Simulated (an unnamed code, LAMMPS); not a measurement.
# Relaxing amorphous 25SiO2-75TiO2 (mol %) (96 atoms), part 4 of 4

Wanted: the relaxed structure of amorphous 25SiO2-75TiO2 (mol %) (96 atoms) and its electronic structure.

unnamed code; Kohn-Sham DFT, PBE, PAW (set soft_2), plane waves.

The cell: 8 Si, 24 Ti and 64 O. The quench rate of 50 K/ps far exceeds what a furnace or splat quench reaches. The network of bonds at the start is that of the classical potential that made the cell. Only the Γ point is sampled in the main run, in a cell whose shortest periodic width is 11 Å.

So far. Step 4 (Cell and atoms relaxed): The relaxation changed the energy by -59.8 meV/atom, and atoms moved by 0.33 Å r.m.s., 1.1 Å at most. Step 7 (K-mesh 2×2×2): Forces differ from those of the single point at the relaxed geometry by 7.1 meV/Å r.m.s.; the energy by -0.25 meV/atom. It took 5.4 min and 12 cycles; the reference's time can't be set against it, since the two runs asked for unlike analyses.

## Step 8: Functional HSE06

HSE06 mixes in a quarter of exact exchange at short range, which counters self-interaction, at a higher cost.

This step: Kohn-Sham DFT, HSE06, PAW (set soft_2), plane waves (unnamed code).

input.yaml reads:

```yaml
crystal:
  lattice:
    - [10.87391, -0.28401, -0.24451]
    - [-0.28401, 11.38521, -0.08599]
    - [-0.24451, -0.08599, 10.87093]
  atoms:
    [... the 96 atom lines of step 6 ...]
kpoints:
  mp_grid: { grid: [1, 1, 1] }
hamiltonian:
  xc: hse06
scf:
  occupations: { method: fermi_dirac, width: 0.025 }
output:
  forces: true
  stress: true
  populations: true
  dos:
    method: { smearing: { sigma: 0.08 } }
    de: 0.05
    projected: { site_lists: { O: [O], Si: [Si], Ti: [Ti] } }
  eigenvalues: true
```

The run is started by

```
$ dft run input.yaml --threads 4 --pin off --max-ram 8192MiB --backend cpu --events-out ev --progress --plain --runs-dir out
```

Numbers of over 12 decimals in the logs are rounded to 6 here.

The program printed:

```text
Warning: output.stress: scf.convergence.dr2_threshold = 1e-7 eV (the SCF's general default) is looser than the 1.6e-9 eV advised for a printed stress (1e-10 eV for each atom of the cell: 96, of which 16 are counted). What an SCF threshold leaves in a stress goes as its square root, and in the free energy as the threshold itself, and one threshold admits the most on a small cell: [...]
Warning: output.stress: scf.exx.energy_threshold = 1e-6 eV is looser than the 1.6e-7 eV advised for a stress under a hybrid functional (1e-8 eV for each atom of the cell: 96, of which 16 are counted). Every SCF of the exchange loop can meet its threshold on dr2 while the loop round them stops early: [...]
exact exchange: scf.exx.singularity resolves to wigner_seitz, which cuts the screened interaction at the faces of the exchange supercell's Wigner-Seitz cell, so that each pair interacts once, at the shortest of its separations (the periodic images that this leaves out come, [...]
[...]
Crystal: 96 atoms, lattice volume = 1344.190 Å³
Basis set: ecut = 420 eV, 26227 PW (Γ), exchange–correlation on 150×160×150 points (8 copies of the dense FFT grid, shifted against one another)
Bands: 448, of which v1, the nominal top of the filled ones, is band 352 counted from 1 (351 counted from 0)
Symmetry: 1 space group operations
[...]
k-points: 1
[...]
SCF iter   1: F=—  HF=-101513.608350 eV  |F-HF|=—  |Δ(HF+E_count)|=         —  Δρ=4.07e-3  dr2=2.91e-1  ethr=1.77e-3  ⟨swp⟩=6.0  Hψ=1873  notcnv=0
[...]
SCF iter   5: F=—  HF=-101513.599425 eV  |F-HF|=—  |Δ(HF+E_count)|=   2.26e-3  Δρ=3.22e-4  dr2=1.06e-3  ethr=1.62e-7  ⟨swp⟩=4.0  Hψ=1867  notcnv=0
SCF iter   6: F=-101513.599599 eV  HF=-101513.599590 eV  |F-HF|=8.78e-6  |Δ(HF+E_count)|=   1.65e-4  Δρ=1.42e-4  dr2=1.71e-4  ethr=1.50e-7  ⟨swp⟩=4.0  Hψ=971  notcnv=0  defer=1
SCF 1 stopped early in 6 iterations: F = -101513.599599 eV  dr2 = 1.71e-4
[...]
Exchange kernel: α = 0.2500, screened, ω = 0.2079 Å⁻¹, Wigner–Seitz truncation, v(0) = 949.3741 eV·Å³, q-mesh 1×1×1, nearest image of the exchange supercell L = 10.87 Å, pair-density grid 54×60×54, without the augmentation charges, whose exchange is taken in its separable form (sized by the pseudopotential files, [...]
Frozen-core exchange: fock
SCF iter   1: F=—  HF=-101498.327327 eV  |F-HF|=—  |Δ(HF+E_count)|=         —  Δρ=2.78e-2  dr2=1.55e1  ethr=2.44e-7  ⟨swp⟩=12.0  Hψ=2679  notcnv=0
[...]
SCF iter   9: F=—  HF=-101494.999211 eV  |F-HF|=—  |Δ(HF+E_count)|=   1.28e-3  Δρ=2.28e-4  dr2=9.19e-4  ethr=1.55e-8  ⟨swp⟩=5.0  Hψ=1491  notcnv=0
SCF iter  10: F=-101494.998989 eV  HF=-101494.999017 eV  |F-HF|=2.76e-5  |Δ(HF+E_count)|=   1.94e-4  Δρ=5.22e-5  dr2=4.59e-5  ethr=1.55e-8  ⟨swp⟩=4.0  Hψ=1234  notcnv=0
SCF 2 stopped early in 10 iterations: F = -101494.998989 eV  dr2 = 4.59e-5
  Residual-converged pass: ⟨swp⟩=3.0  Hψ=1152  notcnv=0  max |occ|·‖R‖ = 5.8e-6 eV (tolerance 6.7e-6 eV)  dr2=4.59e-5  dr2_onsite=4.57e-6  max |Δocc| = 0.0e0
hybrid outer 1: dexx = +6.159e-1 eV, tail = 1.06e-3 eV
[...]
Frozen-core exchange: fock
SCF iter   1: F=—  HF=-101494.985508 eV  |F-HF|=—  |Δ(HF+E_count)|=         —  Δρ=9.13e-5  dr2=7.43e-5  ethr=7.54e-7  ⟨swp⟩=10.0  Hψ=1243  notcnv=0
[...]
SCF iter   7: F=—  HF=-101494.985522 eV  |F-HF|=—  |Δ(HF+E_count)|=   2.15e-8  Δρ=1.06e-6  dr2=1.54e-8  ethr=1.35e-11  ⟨swp⟩=3.0  Hψ=940  notcnv=0
SCF iter   8: F=-101494.985522 eV  HF=-101494.985522 eV  |F-HF|=9.60e-10  |Δ(HF+E_count)|=   2.08e-9  Δρ=4.81e-7  dr2=7.68e-9  ethr=1.03e-11 (applied; sched 1.48e-12)  ⟨swp⟩=2.0  Hψ=800  notcnv=0
SCF 3 converged in 8 iterations: F = -101494.985522 eV  dr2 = 7.68e-9
[...]
hybrid outer 2: dexx = +3.113e-5 eV, tail = 2.43e-7 eV, Δε = 3.47e-3 eV (about 5.59e-5 eV left of the loop's levels), ΔF = 1.37e-2 eV/Å (tail 1.24e-3)
[...]
Frozen-core exchange: fock
SCF iter   1: F=—  HF=-101494.985521 eV  |F-HF|=—  |Δ(HF+E_count)|=         —  Δρ=2.42e-6  dr2=8.74e-8  ethr=1.72e-10  ⟨swp⟩=19.0  Hψ=1679  notcnv=0
[...]
SCF iter   3: F=-101494.985521 eV  HF=-101494.985521 eV  |F-HF|=8.73e-10  |Δ(HF+E_count)|=   3.38e-9  Δρ=3.83e-7  dr2=3.39e-9  ethr=1.03e-11 (applied; sched 1.89e-12)  ⟨swp⟩=2.0  Hψ=800  notcnv=0
SCF 4 converged in 3 iterations: F = -101494.985521 eV  dr2 = 3.39e-9
[...]
hybrid SCF converged: 3 outer / 21 inner (+6 warm-up), last move |dexx| = 1.65e-8 eV, tail = 7.36e-9 eV
Stability not checked: this state was not tested for a lower state beside it, because the functional holds exact exchange (a hybrid, or Hartree-Fock), whose exchange loop this test does not read (fock_operator; see scf.lower_state_search)
Free energy (F): -101494.985521 eV
Frozen-core exchange: fock
[...]
Internal energy: -101494.985521 eV  (E = F + TS)
E sigma→0 (E₀):  -101494.985521 eV
Fermi energy:    5.105265 eV
[...]
Σ components = -101494.985521   (vs F -101494.985521, Δ=0.00e0)
--- Forces (eV/Å), atoms counted from 1 ---
  atom   1  Si     0.06579443     0.00019853     0.00953058
  atom   2  Si    -0.04792945     0.03281207    -0.02367721
  atom   3  Si     0.06949779    -0.00353151     0.05411194
  atom   4  Si    -0.09049896     0.02887349     0.07064734
[...]
atom  96  O     -0.05957275    -0.21423107     0.30614775
  max |Σ_I F_I| component: 2.30e-4 eV/Å
--- Stress (GPa, compression-positive) ---
       -5.433694      -0.031214       0.043201
       -0.031214      -5.402637      -0.053374
        0.043202      -0.053373      -5.428187
  P = ⅓ Tr σ = -5.4215 GPa (-54.215 kbar)
--- Band table (eV) ---
[...]
--- Löwdin populations: 96 sites ---
  site symbol       q [e]
     0     Si      2.2308
     1     Si      2.1889
     2     Si      2.2186
[...]
95      O      6.6554
  spilling = 0.005919 (of n_electrons = 704.000000)
```

Wall time 11 min (4 threads of Arm Neoverse V1, shared host); peak memory 4.9 GiB.

The program notes that the exchange threshold is loose for the stress and the SCF threshold is loose for the stress.

Geometry and reference: those of the single point at the relaxed geometry.

Forces differ from those of the single point at the relaxed geometry by 182 meV/Å r.m.s.; the pressure by -5.4 GPa and the gap by +1.6 eV. It took 11 min and 27 cycles; the reference's time can't be set against it, since the two runs asked for unlike analyses.

The run gave:

| Quantity | Value |
| --- | --- |
| free energy | -101494.9855 eV |
| free energy per atom | -1057.2394 eV/atom |
| SCF cycles | 27 |
| pressure | -5.422 GPa |
| r.m.s. force component | 0.1818 eV/Å |
| longest force | 0.7055 eV/Å |
| Fermi energy | 5.105 eV |
| gap (highest filled to lowest empty level) | 4.643 eV |
| spilling of the projection | 0.005919 |

Length of the force by element and coordination:

```csv
element,coordination,atoms,mean length of the force (eV/Å),spread,least,most
O,all,64,0.311,0.137,0.0669,0.706
O,2,49,0.329,0.138,0.091,0.706
O,3,15,0.251,0.116,0.0669,0.440
Si,all,8,0.0856,0.0395,0.0442,0.172
Ti,all,24,0.279,0.0903,0.149,0.486
Ti,4,10,0.259,0.0778,0.149,0.386
Ti,5,13,0.295,0.0991,0.164,0.486
Ti,6,1,0.279,0,0.279,0.279
```

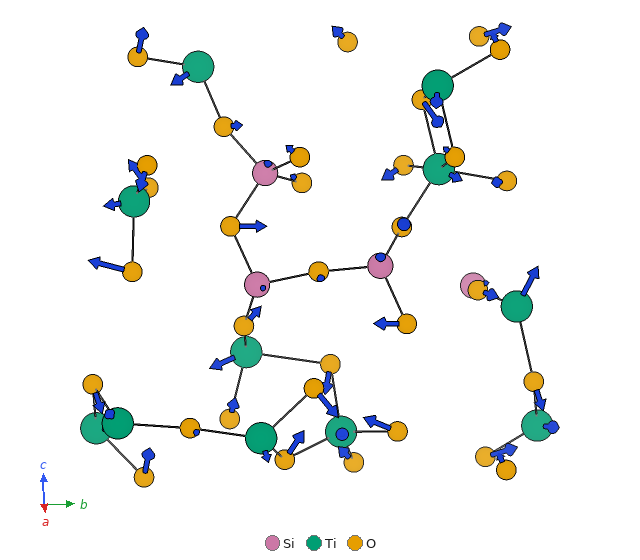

Forces as arrows; the longest in the cell is 0.705 eV/Å. Drawn is a slice 4 Å thick, seen along the normal of the bc plane. Bonds to atoms that aren't drawn are left out.

Löwdin charges by element and coordination (they lack the spilled electrons, 0.043 e an atom on average):

| element | coordination | atoms | mean charge (e) | spread | least | most |
| --- | --- | --- | --- | --- | --- | --- |
| O | all | 64 | -0.735 | 0.0548 | -0.829 | -0.616 |
| O | 2 | 49 | -0.727 | 0.0575 | -0.829 | -0.616 |
| O | 3 | 15 | -0.761 | 0.0333 | -0.822 | -0.718 |
| Si | all | 8 | 1.78 | 0.0173 | 1.76 | 1.81 |
| Ti | all | 24 | 1.54 | 0.022 | 1.50 | 1.58 |
| Ti | 4 | 10 | 1.53 | 0.0214 | 1.50 | 1.56 |
| Ti | 5 | 13 | 1.55 | 0.0182 | 1.51 | 1.58 |
| Ti | 6 | 1 | 1.55 | 0 | 1.55 | 1.55 |

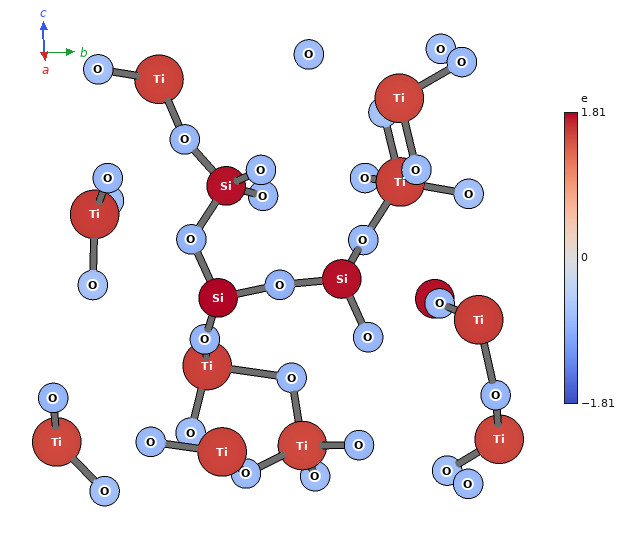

Atoms coloured by Löwdin charge. Drawn is a slice 4 Å thick, seen along the normal of the bc plane. Bonds to atoms that aren't drawn are left out.

Density of states as counts of states in windows of 1 eV (from the Fermi level), total and the larger projections:

| from (eV) | to (eV) | total | O p | Ti d |
| --- | --- | --- | --- | --- |
| -10 | -9 | 4.5 | 3.0 | 0.2 |
| -9 | -8 | 6.0 | 4.1 | 0.4 |
| -8 | -7 | 18.0 | 13.2 | 1.6 |
| -7 | -6 | 46.1 | 34.0 | 7.8 |
| -6 | -5 | 96.5 | 72.7 | 19.1 |
| -5 | -4 | 71.0 | 59.8 | 8.3 |
| -4 | -3 | 84.1 | 75.6 | 5.9 |
| -3 | -2 | 52.3 | 49.4 | 1.9 |
| -2 | 2 | 0.0 | 0.0 | 0.0 |
| 2 | 3 | 38.8 | 2.8 | 34.3 |
| 3 | 4 | 70.8 | 8.8 | 57.2 |
| 4 | 5 | 57.4 | 10.7 | 41.0 |

Between -26 and -10 eV lie 134 more states.

The stored curve holds about 512 of the 704 electrons; the rest, give or take the few that broadening carries across the Fermi level, lie in deeper levels below its range.

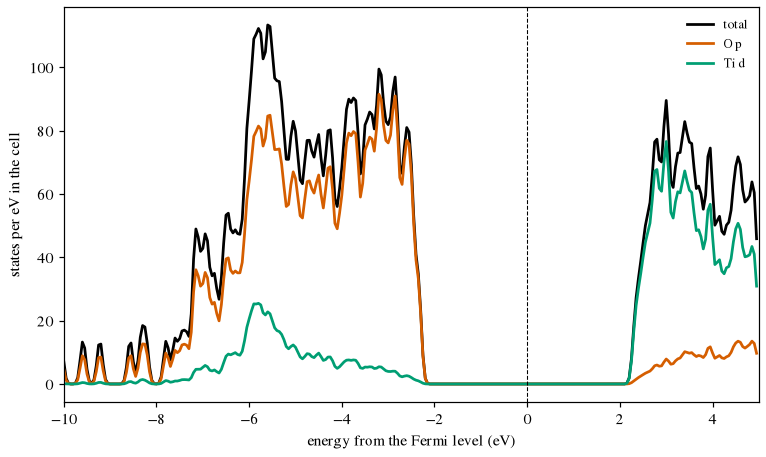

Total and projected density of states, with the broadening of the input.

The levels nearest the highest filled one (over half full), pooled over k-points and spins:

```
level less the highest filled one (eV)  occupation
                                -0.198           2
                                -0.166           2
                                -0.144           2
                               -0.0985           2
                               -0.0233           2
                                     0           2
                                  4.64           0
                                  4.71           0
                                  4.77           0
                                  4.82           0
                                  4.86           0
                                  4.91           0
```

## Step 9: Functional r2SCAN (500 eV)

The meta-GGA r2SCAN uses the kinetic energy density as well as the density and its gradient. Besides, the cutoff goes from 420 to 500 eV.

This step: Kohn-Sham DFT, r2SCAN, PAW (set soft_2), plane waves (unnamed code).

input.yaml: that of step 8 with these lines changed.

```diff
@@ -10,3 +10,3 @@
 hamiltonian:
-  xc: hse06
+  xc: r2scan
 scf:
```

The program printed:

```text
[...]
Crystal: 96 atoms, lattice volume = 1344.190 Å³
Basis set: ecut = 500 eV, 34099 PW (Γ), exchange–correlation on 320×360×320 points (64 copies of the dense FFT grid, shifted against one another)
Bands: 448, of which v1, the nominal top of the filled ones, is band 352 counted from 1 (351 counted from 0)
Symmetry: 1 space group operations
[...]
k-points: 1
[...]
SCF iter   1: F=—  HF=-101738.558683 eV  |F-HF|=—  |Δ(HF+E_count)|=         —  Δρ=2.05e-2  dr2=6.98e0  dr2_τ=6.48e0  ethr=1.77e-3  ⟨swp⟩=6.0  Hψ=1669  notcnv=0  defer=51
[...]
SCF iter  12: F=—  HF=-101739.188880 eV  |F-HF|=—  |Δ(HF+E_count)|=   1.29e-7  Δρ=2.53e-6  dr2=1.16e-7  dr2_τ=9.66e-9  ethr=5.61e-11  ⟨swp⟩=2.0  Hψ=572  notcnv=0  defer=89
SCF iter  13: F=-101739.188880 eV  HF=-101739.188880 eV  |F-HF|=1.51e-8  |Δ(HF+E_count)|=   6.30e-8  Δρ=1.56e-6  dr2=3.73e-8  dr2_τ=4.08e-9  ethr=1.42e-11  ⟨swp⟩=11.0  Hψ=1908  notcnv=0
SCF 1 converged in 13 iterations: F = -101739.188880 eV  dr2 = 3.73e-8
[...]
SCF converged after 13 iterations
Free energy (F): -101739.188880 eV
[...]
Internal energy: -101739.188880 eV  (E = F + TS)
E sigma→0 (E₀):  -101739.188880 eV
Fermi energy:    5.190564 eV
[...]
Σ components = -101739.188880   (vs F -101739.188880, Δ=0.00e0)
--- Forces (eV/Å), atoms counted from 1 ---
  atom   1  Si     0.04328458    -0.00070163    -0.00858797
  atom   2  Si    -0.01836811     0.01185064    -0.00361967
  atom   3  Si     0.05596864    -0.02876366     0.02834401
  atom   4  Si    -0.05417804    -0.02145816     0.05260583
[...]
atom  96  O     -0.00793620    -0.08226280     0.12265938
  max |Σ_I F_I| component: 1.20e-4 eV/Å
--- Stress (GPa, compression-positive) ---
       -4.001127      -0.017339       0.022752
       -0.017339      -3.957776      -0.007602
        0.022752      -0.007604      -3.958971
  P = ⅓ Tr σ = -3.9726 GPa (-39.726 kbar)
--- Band table (eV) ---
[...]
--- Löwdin populations: 96 sites ---
  site symbol       q [e]
     0     Si      2.2266
     1     Si      2.1844
     2     Si      2.2146
[...]
95      O      6.6158
  spilling = 0.005488 (of n_electrons = 704.000000)
```

Run time: 76 s. Hardware: 4 threads; peak memory 3.9 GiB.

Geometry and reference: those of the single point at the relaxed geometry.

Forces differ from those of the single point at the relaxed geometry by 102 meV/Å r.m.s.; the pressure by -4.0 GPa and the gap by +0.38 eV. It took 76 s and 13 cycles; the reference's time can't be set against it, since the two runs asked for unlike analyses.

## Step 10: Functional PBEsol

PBEsol restores the gradient expansion of exchange for slowly varying densities and usually gives shorter bonds in solids than PBE.

This step: Kohn-Sham DFT, PBEsol, PAW (set soft_2), plane waves (unnamed code).

input.yaml: that of step 9 with these lines changed.

```diff
@@ -10,3 +10,3 @@
 hamiltonian:
-  xc: r2scan
+  xc: pbesol
 scf:
```

The program printed:

```text
[...]
Crystal: 96 atoms, lattice volume = 1344.190 Å³
Basis set: ecut = 420 eV, 26227 PW (Γ), exchange–correlation on 150×160×150 points (8 copies of the dense FFT grid, shifted against one another)
Bands: 448, of which v1, the nominal top of the filled ones, is band 352 counted from 1 (351 counted from 0)
Symmetry: 1 space group operations
[...]
k-points: 1
[...]
SCF iter   1: F=—  HF=-100357.388059 eV  |F-HF|=—  |Δ(HF+E_count)|=         —  Δρ=1.48e-2  dr2=2.71e0  ethr=1.77e-3  ⟨swp⟩=6.0  Hψ=1672  notcnv=0  defer=51
[...]
SCF iter  12: F=—  HF=-100356.831243 eV  |F-HF|=—  |Δ(HF+E_count)|=   7.19e-7  Δρ=3.24e-6  dr2=1.78e-7  ethr=1.34e-10  ⟨swp⟩=2.0  Hψ=563  notcnv=0  defer=89
SCF iter  13: F=-100356.831243 eV  HF=-100356.831243 eV  |F-HF|=1.75e-8  |Δ(HF+E_count)|=   1.14e-7  Δρ=1.91e-6  dr2=5.72e-8  ethr=1.42e-11  ⟨swp⟩=11.0  Hψ=2079  notcnv=0
SCF 1 converged in 13 iterations: F = -100356.831243 eV  dr2 = 5.72e-8
[...]
SCF converged after 13 iterations
Free energy (F): -100356.831243 eV
[...]
Internal energy: -100356.831243 eV  (E = F + TS)
E sigma→0 (E₀):  -100356.831243 eV
Fermi energy:    5.271853 eV
[...]
Σ components = -100356.831243   (vs F -100356.831243, Δ=0.00e0)
--- Forces (eV/Å), atoms counted from 1 ---
  atom   1  Si     0.01719693     0.00066626    -0.04279403
  atom   2  Si     0.01707130     0.03062808    -0.01297152
  atom   3  Si    -0.03007642    -0.00616907     0.01515265
  atom   4  Si     0.02578523    -0.00315423    -0.01893227
[...]
atom  96  O      0.00193206    -0.10893102     0.15889802
  max |Σ_I F_I| component: 1.18e-4 eV/Å
--- Stress (GPa, compression-positive) ---
       -3.979692      -0.051986       0.004943
       -0.051986      -3.861523       0.017653
        0.004943       0.017653      -3.915349
  P = ⅓ Tr σ = -3.9189 GPa (-39.189 kbar)
--- Band table (eV) ---
[...]
--- Löwdin populations: 96 sites ---
  site symbol       q [e]
     0     Si      2.3174
     1     Si      2.2793
     2     Si      2.3079
[...]
95      O      6.5627
  spilling = 0.005542 (of n_electrons = 704.000000)
```

It took 33 s on 4 threads; peak memory 1.9 GiB.

Geometry and reference: those of the single point at the relaxed geometry.

Forces differ from those of the single point at the relaxed geometry by 82 meV/Å r.m.s.; the pressure by -3.9 GPa and the gap by -0.026 eV.

## Step 11: All settings compared

Each row is set against the single point at the relaxed geometry (Kohn-Sham DFT, PBE, PAW (set soft_2), plane waves; r.m.s. force component 0.00445 eV/Å). Energies are set beside the reference only for runs with its functional, potentials and electron count. Times are for 4 threads of Arm Neoverse V1, shared host. The reference's time includes grids, which some other runs skip.

```
                       run  Δ force, r.m.s. (meV/Å)  Δ energy (meV/atom)  Δ pressure (GPa)  Δ gap (eV)  cycles     time  host memory (GiB)
                 reference                        -                    -                 -           -      12     32 s                1.9
              k-mesh 2×2×2                     7.09               -0.253            7.0e-4     -0.0046      12  5.4 min                6.4
          functional HSE06                      182                    -             -5.41        1.60      27   11 min                4.9
functional r2SCAN (500 eV)                      102                    -             -3.96       0.380      13     76 s                3.9
         functional PBEsol                     82.1                    -             -3.91     -0.0263      13     33 s                1.9
```

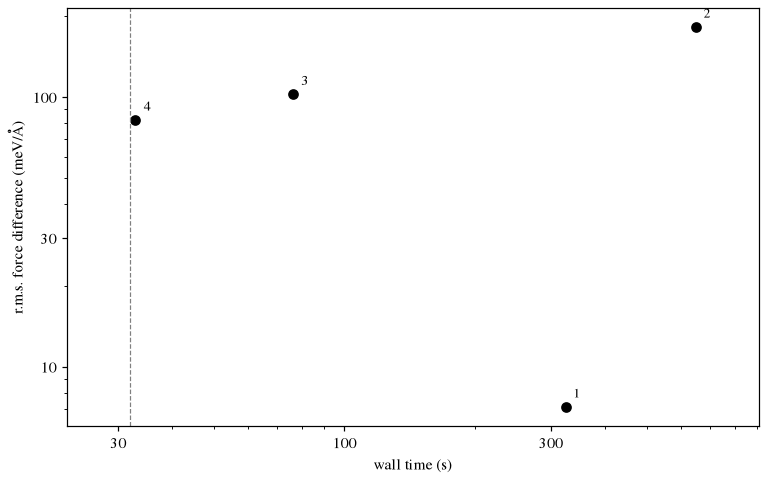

Force difference from the reference against wall time; the dashed line marks the reference's time. Points: 1 k-mesh 2×2×2; 2 functional HSE06; 3 functional r2SCAN (500 eV); 4 functional PBEsol.

## Step 12: What came out

- energy change in the relaxation: -59.81 meV/atom
- r.m.s. displacement: 0.327 Å
- largest displacement: 1.091 Å
- free energy per atom: -1057.4319 eV/atom
- pressure: -0.01163 GPa
- r.m.s. force component: 0.00445 eV/Å
- gap (highest filled to lowest empty level): 3.046 eV
- wall time of the 7 DFT runs: 31 min

In words: Relaxation lowers the energy by 59.8 meV/atom and moves atoms by 0.33 Å r.m.s.; the r.m.s. force component goes from 0.75 to 0.0044 eV/Å. Displacements are taken in the final cell, so they leave out its strain. By the final cutoffs 0 of 140 bonded pairs parted and 3 joined. The cell grew by 6.7 % in volume. First to last step the energy falls by 5.742 eV, across changes of basis; the largest move, 1.09 Å, is that of O53. The O-Ti bonds change most in mean length: from 1.861 Å (spread 0.154) to 1.902 Å (spread 0.134), and their number from 108 to 111. Counting bonds as in the table, 77 % of O atoms have 2, all Si atoms have 4 and 54 % of Ti atoms have 5 bonded neighbours. The highest filled and lowest empty levels differ by 3.05 eV (at Γ alone); a semilocal functional tends to put such gaps too low. In a disordered cell it changes from sample to sample, and tail or defect levels can set it.

Among the changes of functional, dispersion, potentials or spin set against this reference, functional HSE06 moves the forces most, by 182 meV/Å r.m.s. The gap changes by +1.60 eV with HSE06.

**Limits.** The network of bonds at the start is that of the classical potential that made the cell; in DFT 0 of its 140 bonded pairs passed out of the cutoffs and 3 came within them.

[Logs are printed without paths, hosts, clocks, repeated set-up lines and the standing remarks that a program may print on its own settings, such as how far it seeks lower states.]

[Hosts, paths, dates, database ids (printed as entryN), source tags and the programs' standing remarks are cut or masked in the printed files.]
